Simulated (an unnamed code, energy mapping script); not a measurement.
**MnS in the zinc-blende structure: J from the energies of magnetic orders**

Wanted: the magnetic order of MnS in the zinc-blende structure, its couplings and an estimate of its ordering temperature, by LDA+U (1.32 eV).

Main program and level: unnamed code; LDA with U = 1.32 eV on Mn d, ortho-atomic projectors; plane waves, U on orthogonalised atomic orbitals unless named otherwise, collinear spin, no spin–orbit coupling.

### Step 1. Set-up

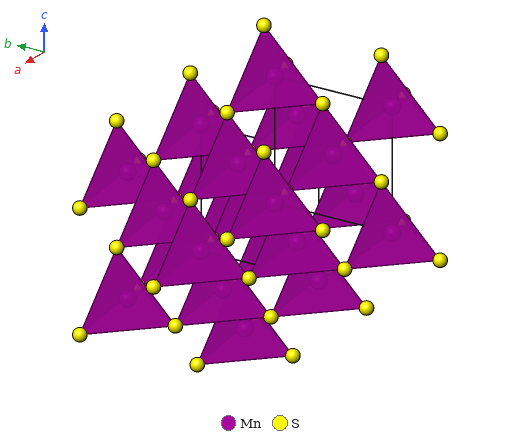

Start, viewed from a free direction; manganese purple, sulfur yellow. 2×1×1 cells are drawn. This picture shows the conventional cell, with its axes. Some periodic images of atoms are drawn too.

This cell was built for the study (zincblende prototype, lattice guessed from radii), not taken from an experiment; the compound need not form in this structure.

The cell was relaxed beforehand in the unnamed code under PBEsol with U = 4 eV on Mn d, ortho-atomic projectors, from parallel moments.

A Hubbard U penalises fractional filling of the shell. It raises the cost of virtual hops to the neighbours, so couplings that rest on such hops usually weaken.

### Step 2. Which atoms carry moments

One run in the crystal's own cell, under LDA with U = 3.2 eV on Mn d, ortho-atomic projectors, shows which elements keep a moment. Transition or f elements with 0.3 μB or more enter the spin model; moments induced on other atoms do not.

input.yaml reads:

```yaml
crystal:
  lattice:
    - [0.0, 2.836777444, 2.836777444]
    - [2.836777444, 0.0, 2.836777444]
    - [2.836777444, 2.836777444, 0.0]
  atoms:
    - { symbol: Mn, position: [0.0, 0.0, 0.0], spin: 4.5 }
    - { symbol: S, position: [0.25, 0.25, 0.25] }
magnetization:
  spin_polarized: true
kpoints:
  mp_grid: { grid: [8, 8, 8] }
hamiltonian:
  xc: lda
  hubbard:
    sites: [{ species: Mn, l: d, u_eff: 3.2 }]
    projectors: ortho-atomic
scf:
  occupations: { method: fermi_dirac, width: 0.05 }
output:
  eigenvalues: true
```

On the command line:

```
$ dft run input.yaml --threads 4 --pin off --max-ram 8192MiB --backend cpu --events-out ev --progress --plain --runs-dir out
```

Numbers of over 12 decimals in the logs are rounded to 6 here.

What it wrote:

```text
Engine: dft, aarch64-unknown-linux-gnu
Pseudopotentials: kind: paw
Pseudopotential: Mn, paw, valence charge 15, recommended cutoff 420 eV (normal), Mn.paw
Pseudopotential: S, paw, valence charge 6, recommended cutoff 420 eV (normal), S.paw
Functional definition: SPW92
  exchange = slater_x
  correlation = pw_c
Crystal: 2 atoms, lattice volume = 45.657 Å³
Basis set: ecut = 420 eV, 893 PW (Γ)
Bands: 17, of which v1, the nominal top of the filled ones, is band 11 counted from 1 (10 counted from 0)
Symmetry: 24 space group operations
Space group: F-43m (ITA 216), of the structure as read, at distance tolerance 3.6e-5 Å
Magnetic group: BNS 216.74 (UNI 1576), of the structure as read, at distance tolerance 3.6e-5 Å
k-points: 29 of 512 (time reversal used)
Non-local potential: Mn, projectors of the file, l = 0: 3, l = 1: 2, l = 2: 3, l = 3: 1
Non-local potential: S, projectors of the file, l = 0: 2, l = 1: 2, l = 2: 2
PAW form: soft (Blöchl's): semilocal exchange-correlation on the pseudo side does not see the compensation charge
PAW frozen core: Mn, regenerated for the run's functional, and the local potential with it (the file was generated under x = pbe(κ = 0.804, μ = 0.219515), c = pbe(β = 0.066725))
PAW frozen core: S, regenerated for the run's functional, and the local potential with it (the file was generated under x = pbe(κ = 0.804, μ = 0.219515), c = pbe(β = 0.066725))
PAW one-centre angular grid: Mn, 590 points (default); XC on 64 Gauss nodes
PAW one-centre angular grid: S, 110 points (default); XC on 64 Gauss nodes
Initial density: superposition of atomic densities (chi_scale 0.1, normalization cell, long waves kept (reshape's long-wave potential 0.00 eV rms))
Starting moments: Σ|m| = 4.5 μB on 1 of 2 sites
Initial wavefunctions: pseudopotential atomic-orbital guess
Functional: x = slater, c = lda
SCF iter   1: F=—  HF=-4710.614768 eV  |F-HF|=—  |Δ(HF+E_count)|=         —  Δρ=5.15e-2 (↑5.15e-2 ↓2.92e-2)  dr2=2.38e0  dr2_m=1.52e-1  M=4.998 μB ∫|m|=4.998 μB  β_m=1.00  ethr=3.10e-3  ⟨swp⟩=4.7  Hψ=4684  notcnv=0
preconditioner: auto → none  [insulator: Δε(μ)=0.374 eV  Ē_g=9.942 eV  σ=0.050 eV  W_gap=0.90  n_scr=14 (ndim 8)  ℏωp=19.8 eV  f_vac=0.000  D(μ)=0.03/eV (n_scr^D=0)  ε∞_Penn≈5.0]
SCF iter   2: F=—  HF=-4710.194627 eV  |F-HF|=—  |Δ(HF+E_count)|=   4.20e-1  Δρ=1.11e-2 (↑9.86e-3 ↓1.11e-2)  dr2=1.64e-1  dr2_m=1.30e-2  M=5.000 μB ∫|m|=5.000 μB  β_m=1.00  ethr=3.10e-3  ⟨swp⟩=3.3  Hψ=2537  notcnv=0  defer=45
SCF iter   3: F=—  HF=-4710.235526 eV  |F-HF|=—  |Δ(HF+E_count)|=   4.09e-2  Δρ=5.75e-3 (↑5.75e-3 ↓5.09e-3)  dr2=4.56e-2  dr2_m=3.78e-4  M=5.000 μB ∫|m|=5.000 μB  β_m=1.00  ethr=7.83e-4  ⟨swp⟩=2.5  Hψ=1589  notcnv=0  defer=45
[...]
SCF iter   8: F=—  HF=-4710.311283 eV  |F-HF|=—  |Δ(HF+E_count)|=   4.47e-6  Δρ=5.44e-5 (↑4.57e-5 ↓5.44e-5)  dr2=1.03e-6  dr2_m=8.24e-7  M=5.000 μB ∫|m|=5.000 μB  β_m=0.64  ethr=1.39e-7  ⟨swp⟩=1.7  Hψ=1256  notcnv=0  defer=45
iter 9 met the thresholds in force, and the SCF goes on: an eigenvalue changes by 0.97 meV, over its tolerance of 0.50 meV (output.eigenvalues, Limitations)
SCF iter   9: F=-4710.311283 eV  HF=-4710.311283 eV  |F-HF|=1.13e-8  |Δ(HF+E_count)|=   4.13e-7  Δρ=1.54e-5 (↑1.54e-5 ↓8.90e-6)  dr2=5.80e-8  dr2_m=4.21e-8  M=5.000 μB ∫|m|=5.000 μB  β_m=0.69  ethr=4.76e-10  ⟨swp⟩=3.4  Hψ=3517  notcnv=0
SCF iter  10: F=-4710.311283 eV  HF=-4710.311283 eV  |F-HF|=4.35e-9  |Δ(HF+E_count)|=   1.72e-8  Δρ=4.09e-6 (↑3.35e-6 ↓4.09e-6)  dr2=9.15e-10  dr2_m=5.66e-9  M=5.000 μB ∫|m|=5.000 μB  ethr=2.76e-10  ⟨swp⟩=1.0  Hψ=2633  notcnv=0
SCF 1 converged in 10 iterations: F = -4710.311283 eV  dr2 = 9.15e-10
[...]
the search or the solves at the SCF's close seem to have found levels that the self-consistency loop had missed (the run counts 1). By its estimate they hold under 1e-12 electrons; where the run keeps them, the occupations were computed again with them
SCF converged after 10 iterations
an eigenvalue changed by more than its tolerance at an iteration that met the thresholds in force, so the SCF went on 1 time: the last check found none over its tolerance
Magnetization: 5.0000 μB (13.0000 up, 8.0000 down)
Absolute magnetization: 5.0000 μB (∫|ρ↑−ρ↓|, with the PAW one-centre terms)
Spin contamination: 0.0104 ħ² per cell (⟨S²⟩ above its minimum at these occupations)
Per-site moments (μB) at R_I (Å): [(4.335004, 1.013398), (0.074706, 1.013398)]
Free energy (F): -4710.311283 eV
Harris-Foulkes:  -4710.311283 eV  (|F-HF|=4.35e-9)
Internal energy: -4710.311283 eV  (E = F + TS)
E sigma→0 (E₀):  -4710.311283 eV
Entropy (-TS):   -0.000001 eV (-0.000 meV/atom)
Fermi energy:    6.920732 eV
--- Per-component energies (eV) ---
  E_band       = -378.226789
  E_kinetic    = 403.719365
  E_local      = -2833.180636  (includes V_loc(G=0)·N_el)
  E_nonlocal   = 285.167602
  E_hartree    = 1156.526927
  E_xc         = -205.277077
  E_vxc        = -228.010693  (∫ρ·V_xc dr)
  E_hubbard    = 0.510262  (on-site DFT+U / exact-exchange correction)
  E_vhub       = -7.435141  (the Hubbard potential's part of the band-sum identity)
  E_paw        = -1816.569786  (= ΣΔE_a)
  E_vpaw       = -311.541274  (= ΣTr[D̂ρ^β])
  E_aug_tail   = -0.000009  (compensation charges beyond the density's cutoff)
  E_ewald      = -1701.745081
  E_core_change = 0.537151  (= ΣΔE_core)
  E_smearing   = -0.000001  (= −TS)
  E_closure    = 0.000000  (closes the sum)
  Σ components = -4710.311283   (vs F -4710.311283, Δ=0.00e0)
--- Band table (eV; the first three rows and the last of 58) ---
  k-point 0 ↑: bands = [... 7 lower, 0.7066, 1.7532, 1.7532, 6.4518, 6.4518, 6.4518, 7.4325, 12.3769, ... 2 higher]
  k-point 1 ↑: bands = [... 7 lower, 0.7466, 1.7473, 1.7473, 5.5036, 6.3024, 6.3024, 8.2369, 12.2077, ... 2 higher]
  k-point 2 ↑: bands = [... 7 lower, 0.8329, 1.7553, 1.7553, 4.1271, 5.9584, 5.9584, 9.0671, 12.2642, ... 2 higher]
  k-point 28 ↓: bands = [... 7 lower, 3.5002, 7.6155, 8.3391, 8.9432, 9.0689, 9.5502, 12.5788, 13.4428, ... 2 higher]
Occupation matrices written to <dir>
```

Wall time 1.5 s (4 threads of Arm Neoverse V2, shared host); peak memory 0.34 GiB; 5.3 s of CPU time.

Spin moment in the sphere by atom:

```csv
atom,spin moment in the sphere (μB)
Mn1,4.33
S2,0.07
```

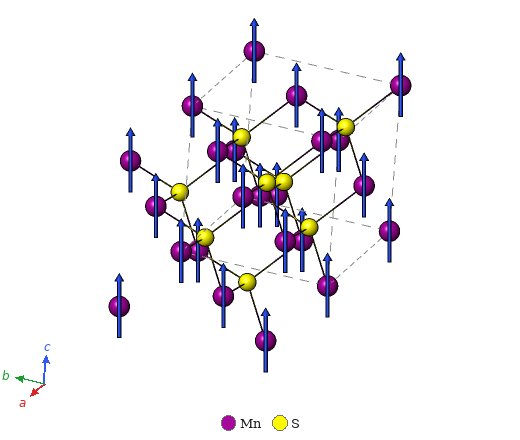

Spin moment in the sphere as arrows, the longest 4.33 μB. Up and down stand for the sign. Arrows give size and sign along the axis of quantisation, drawn up and down the page. Bonds to atoms that aren't drawn are left out. 2×1×1 conventional cells are drawn. Some periodic images of atoms are drawn too.

The run ends ferromagnetic; Mn carries the moments.

### Step 3. One set of occupation matrices for all orders

A corrected shell can settle in several orbital fillings. One parallel run, with an occupation width a fifth wider than the orders use, therefore is to supply the occupation matrices. All orders start from them.

input.yaml, the sections that differ from step 2:

```yaml
hamiltonian:
  xc: lda
  hubbard:
    sites: [{ species: Mn, l: d, u_eff: 1.32 }]
    projectors: ortho-atomic
scf:
  occupations: { method: fermi_dirac, width: 0.06 }
# crystal, magnetization, kpoints, output: as in step 2
```

What it wrote:

```text
[...]
Crystal: 2 atoms, lattice volume = 45.657 Å³
Basis set: ecut = 420 eV, 893 PW (Γ)
Bands: 17, of which v1, the nominal top of the filled ones, is band 11 counted from 1 (10 counted from 0)
Symmetry: 24 space group operations
[...]
k-points: 29 of 512 (time reversal used)
[...]
Starting moments: Σ|m| = 4.5 μB on 1 of 2 sites
[...]
SCF iter   1: F=—  HF=-4711.194512 eV  |F-HF|=—  |Δ(HF+E_count)|=         —  Δρ=5.23e-2 (↑4.76e-2 ↓5.23e-2)  dr2=4.39e0  dr2_m=5.31e-2  M=4.718 μB ∫|m|=4.718 μB  β_m=1.00  ethr=3.10e-3  ⟨swp⟩=4.6  Hψ=4684  notcnv=0
[...]
spin=Collinear: Kerker preconditioning applied to the charge; magnetization (m = ρ↑ − ρ↓) channel mixes plain (no charge-response kernel on spin).
SCF iter   2: F=—  HF=-4710.758574 eV  |F-HF|=—  |Δ(HF+E_count)|=   4.36e-1  Δρ=2.91e-2 (↑2.91e-2 ↓1.32e-2)  dr2=4.67e-1  dr2_m=1.36e-1  M=4.983 μB ∫|m|=4.983 μB  β_m=1.00  ethr=3.10e-3  ⟨swp⟩=2.8  Hψ=2375  notcnv=0  defer=29
[...]
SCF iter  12: F=-4710.641978 eV  HF=-4710.641978 eV  |F-HF|=3.30e-10  |Δ(HF+E_count)|=   6.71e-9  Δρ=2.18e-6 (↑2.18e-6 ↓1.32e-6)  dr2=5.98e-9  dr2_m=1.46e-10  M=4.996 μB ∫|m|=4.996 μB  ethr=4.76e-10  ⟨swp⟩=4.2  Hψ=3538  notcnv=0
SCF 1 converged in 12 iterations: F = -4710.641978 eV  dr2 = 5.98e-9
[...]
SCF converged after 12 iterations
Magnetization: 4.9958 μB (12.9979 up, 8.0021 down)
Absolute magnetization: 4.9958 μB (∫|ρ↑−ρ↓|, with the PAW one-centre terms)
[...]
Per-site moments (μB) at R_I (Å): [(4.259905, 1.013398), (0.118163, 1.013398)]
Free energy (F): -4710.641978 eV
[...]
Internal energy: -4710.640845 eV  (E = F + TS)
E sigma→0 (E₀):  -4710.641411 eV
Entropy (-TS):   -0.001133 eV (-0.566 meV/atom)
Fermi energy:    6.755544 eV
[...]
--- Band table (eV; the first three rows and the last of 58) ---
  k-point 0 ↑: bands = [... 7 lower, 1.5041, 2.8503, 2.8503, 6.6770, 6.6770, 6.6770, 7.4144, 12.3744, ... 2 higher]
  k-point 1 ↑: bands = [... 7 lower, 1.5433, 2.8436, 2.8436, 5.7871, 6.5294, 6.5294, 8.2192, 12.2031, ... 2 higher]
  k-point 2 ↑: bands = [... 7 lower, 1.6300, 2.8507, 2.8507, 4.5888, 6.1866, 6.1866, 9.0465, 12.2453, ... 2 higher]
  k-point 28 ↓: bands = [... 7 lower, 3.4614, 7.0090, 7.6338, 8.1850, 8.4143, 8.8799, 12.5012, 13.4230, ... 2 higher]
Occupation matrices written to <dir>
```

The job ended after 1.3 s (4 threads; peak memory 0.32 GiB).

Read from the output:

| Property | Result |
| --- | --- |
| final state | ferromagnetic |
| electrons in the corrected shells | 5.347 e |
| largest moment | 4.26 μB |

### Step 4. Order 1: parallel, cell A of 4 atoms

The parallel order is the zero of energy for this cell and mesh.

input.yaml reads:

```yaml
crystal:
  lattice:
    - [0.0, -2.836777444, -2.836777444]
    - [-2.836777444, 0.0, -2.836777444]
    - [2.836777444, 2.836777444, -5.673554888]
  atoms:
    - { symbol: Mn, position: [0.5, 0.5, 0.5], spin: 4.5 }
    - { symbol: Mn, position: [0.0, 0.0, 0.0], spin: 4.5 }
    - { symbol: S, position: [0.125, 0.125, 0.625] }
    - { symbol: S, position: [0.625, 0.625, 0.125] }
magnetization:
  spin_polarized: true
kpoints:
  mp_grid: { grid: [8, 8, 8] }
hamiltonian:
  xc: lda
  hubbard:
    sites:
      - { species: Mn, l: d, u_eff: 1.32 }
      - { site: 0, l: d, u_eff: 1.32, starting_ns: [{ spin: up, occupation_matrix: mn1_major }, { spin: down, occupation_matrix: mn1_minor }] }
      - { site: 1, l: d, u_eff: 1.32, starting_ns: [{ spin: up, occupation_matrix: mn1_major }, { spin: down, occupation_matrix: mn1_minor }] }
    projectors: ortho-atomic
    occupation_matrices:
      mn1_major:
        matrix:
          - [0.995, 0.0, 0.0, 0.0, 0.0]
          - [0.0, 0.991, 0.0, 0.0, 0.0]
          - [0.0, 0.0, 0.991, 0.0, 0.0]
          - [0.0, 0.0, 0.0, 0.995, 0.0]
          - [0.0, 0.0, 0.0, 0.0, 0.991]
      mn1_minor:
        matrix:
          - [0.036, 0.0, 0.0, 0.0, 0.0]
          - [0.0, 0.104, 0.0, 0.0, 0.0]
          - [0.0, 0.0, 0.104, 0.0, 0.0]
          - [0.0, 0.0, 0.0, 0.036, 0.0]
          - [0.0, 0.0, 0.0, 0.0, 0.104]
scf:
  occupations: { method: fermi_dirac, width: 0.05 }
output:
  eigenvalues: true
  write_density: true
  write_potential: true
  elf: true
  volumetric_format: npy
```

What it wrote:

```text
[...]
Crystal: 4 atoms, lattice volume = 91.314 Å³
Basis set: ecut = 420 eV, 1779 PW (Γ)
Bands: 31, of which v1, the nominal top of the filled ones, is band 21 counted from 1 (20 counted from 0)
Symmetry: 12 space group operations
[...]
k-points: 65 of 512 (time reversal used)
[...]
Starting moments: Σ|m| = 9 μB on 2 of 4 sites
[...]
SCF iter   1: F=—  HF=-9422.453241 eV  |F-HF|=—  |Δ(HF+E_count)|=         —  Δρ=5.41e-2 (↑4.73e-2 ↓5.41e-2)  dr2=9.12e0  dr2_m=1.11e-1  M=9.402 μB ∫|m|=9.402 μB  β_m=1.00  ethr=3.10e-3  ⟨swp⟩=6.0  Hψ=16271  notcnv=0
[...]
SCF iter  11: F=-9421.283849 eV  HF=-9421.283849 eV  |F-HF|=4.53e-9  |Δ(HF+E_count)|=   1.08e-8  Δρ=2.62e-6 (↑2.62e-6 ↓1.72e-6)  dr2=2.15e-8  dr2_m=7.43e-10  M=9.996 μB ∫|m|=9.996 μB  ethr=1.90e-10  ⟨swp⟩=1.0  Hψ=10908  notcnv=0
SCF 1 converged in 11 iterations: F = -9421.283849 eV  dr2 = 2.15e-8
[...]
SCF converged after 11 iterations
Magnetization: 9.9959 μB (25.9979 up, 16.0021 down)
Absolute magnetization: 9.9959 μB (∫|ρ↑−ρ↓|, with the PAW one-centre terms)
[...]
Per-site moments (μB) at R_I (Å): [(4.260931, 1.013398), (4.260931, 1.013398), (0.118616, 1.013398), (0.118616, 1.013398)]
Free energy (F): -9421.283849 eV
[...]
Internal energy: -9421.282844 eV  (E = F + TS)
E sigma→0 (E₀):  -9421.283347 eV
Entropy (-TS):   -0.001005 eV (-0.251 meV/atom)
Fermi energy:    6.762351 eV
[...]
--- Specified on-site occupations, and those of the state reported ---
  electrons in the specified blocks: 10.6940 specified, 10.6939 found
  site 1 (l=d) ↑: largest change of an orbital's occupation 0.0003; electrons 4.9630 specified, 4.9623 found; spectral distance 0.0005
[...]
site 1 (l=d) ↓: largest change of an orbital's occupation 0.0002; electrons 0.3840 specified, 0.3846 found; spectral distance 0.0003
[...]
--- Band table (eV; the first three rows and the last of 130) ---
  k-point 0 ↑: bands = [... 17 lower, 2.8494, 2.9430, 2.9430, 3.1666, 5.6976, 5.6976, 6.6768, 6.6768, ... 6 higher]
  k-point 1 ↑: bands = [... 17 lower, 2.8472, 2.9313, 2.9313, 3.2765, 5.7362, 5.7362, 6.3471, 6.6380, ... 6 higher]
  k-point 2 ↑: bands = [... 17 lower, 2.8427, 2.9028, 2.9028, 3.5837, 5.7867, 5.8443, 5.8443, 6.5293, ... 6 higher]
  k-point 64 ↓: bands = [... 17 lower, 7.4193, 7.7935, 7.8527, 7.9611, 8.0546, 8.5668, 8.6757, 8.6893, ... 6 higher]
Occupation matrices written to <dir>
```

It took 9.9 s on 4 threads; peak memory 0.56 GiB; 38 s of CPU time.

Spin moment in the sphere by atom:

```csv
atom,spin moment in the sphere (μB)
Mn1,4.26
Mn2,4.26
S3,0.12
S4,0.12
```

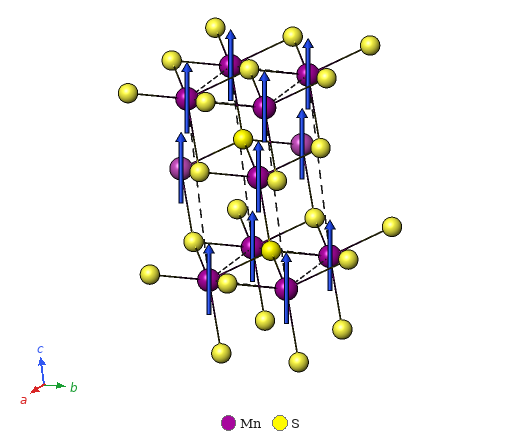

Spin moment in the sphere as arrows, the longest 4.26 μB. Up and down stand for the sign. Arrows give size and sign along the axis of quantisation, drawn up and down the page. Some periodic images of atoms are drawn too.

The run ends ferromagnetic.

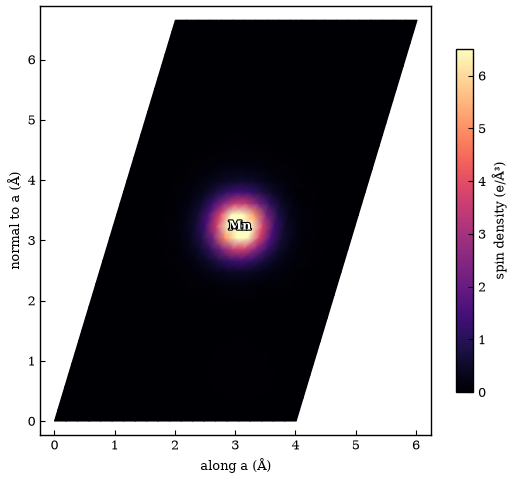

Spin density in the ac plane at fractional y = 0.000, with atoms of Mn within 0.2 Å of it. The map starts off the cell's origin, so that atoms lie inside it.

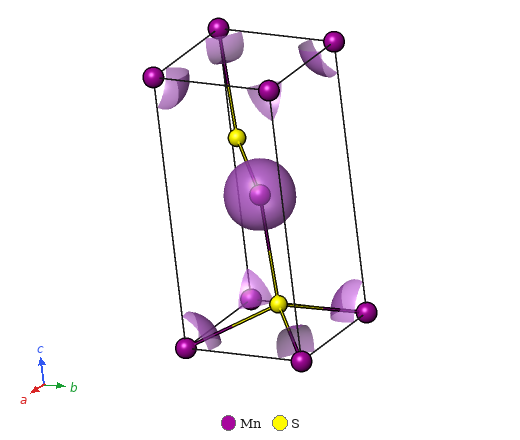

Surface of spin density = 0.44 e/Å³, which holds about 70 % of the integral of its size. Bonds to atoms that aren't drawn are left out.

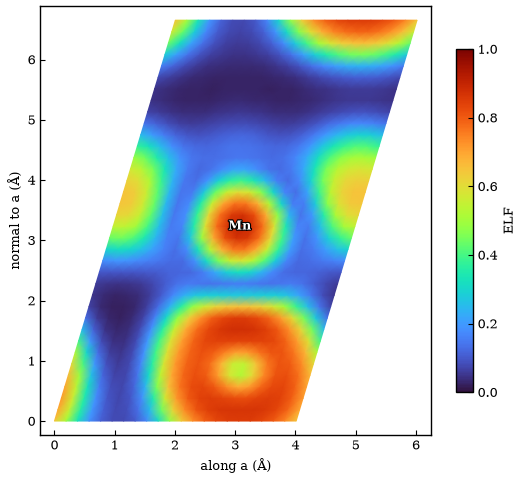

ELF in the ac plane at fractional y = 0.000, with atoms of Mn within 0.2 Å of it. It is the smooth field of the valence electrons, not physical close to the nuclei. The map starts off the cell's origin, so that atoms lie inside it.

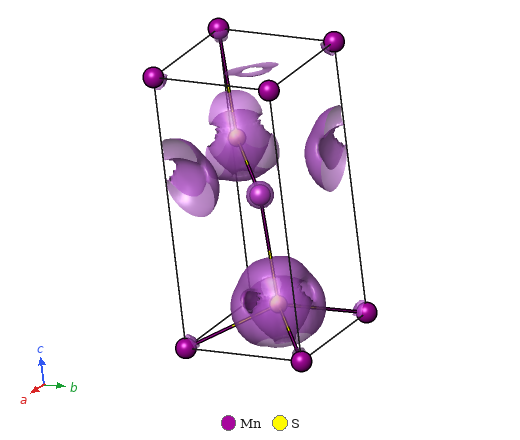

Surface of ELF = 0.82. Bonds to atoms that aren't drawn are left out.

(Continued in part 2 of 3.)

[Logs and program files are shortened in this print: banners, set-up blocks, solver, clock and traceback lines can be left out without a mark of their own.]

[Logs are printed without paths, hosts, clocks, repeated set-up lines and the standing remarks that a program may print on its own settings, such as how far it seeks lower states.]

[Hosts, paths, dates, database ids (printed as entryN), source tags and the programs' standing remarks are cut or masked in the printed files.]

[Where a cell is said to come from a database of computed structures, the database is the Materials Project.]
